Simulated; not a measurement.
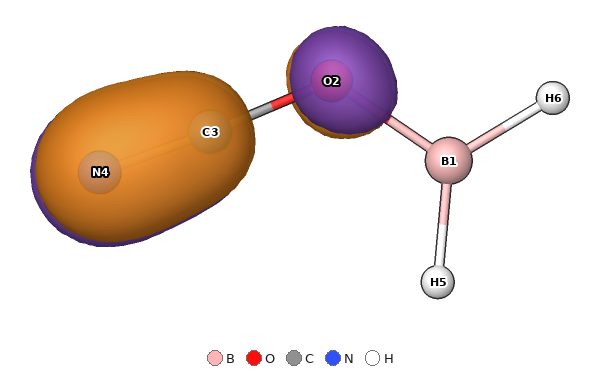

*CH2BNO (SMILES BOC#N). The HOMO at ±0.2 Å⁻³ᐟ² (orange and purple are the two phases), seen across its widest extent.*

Geometry: PBE0-D4/def2-TZVP.

The calculation used RKS PBE0-D4/def2-TZVPP.

```xyz
6

B    -0.5740    0.7832   -0.1697
O     0.3329    0.1212    0.6354
C     0.8300   -1.0268    0.3252
N     1.3061   -2.0512    0.1002
H    -0.9146    0.2791   -1.1923
H    -0.9382    1.8305    0.2550
```

What is the character of this orbital?

By Hirshfeld shares it lies mainly on N4 (about 50 %), C3 (about 30 %) and O2 (about 15 %); it changes sign across the molecular plane (π type); π-bonding across C3–N4; π-antibonding (a node) across O2–C3. Its energy is −9.48 eV.

Time and hardware: the PBE0-D4/def2-TZVPP single point behind this (6 atoms in its input) took 1.6 s on 2 threads of Arm Neoverse V1. The host was shared, so the time is rough. The program was a development build.
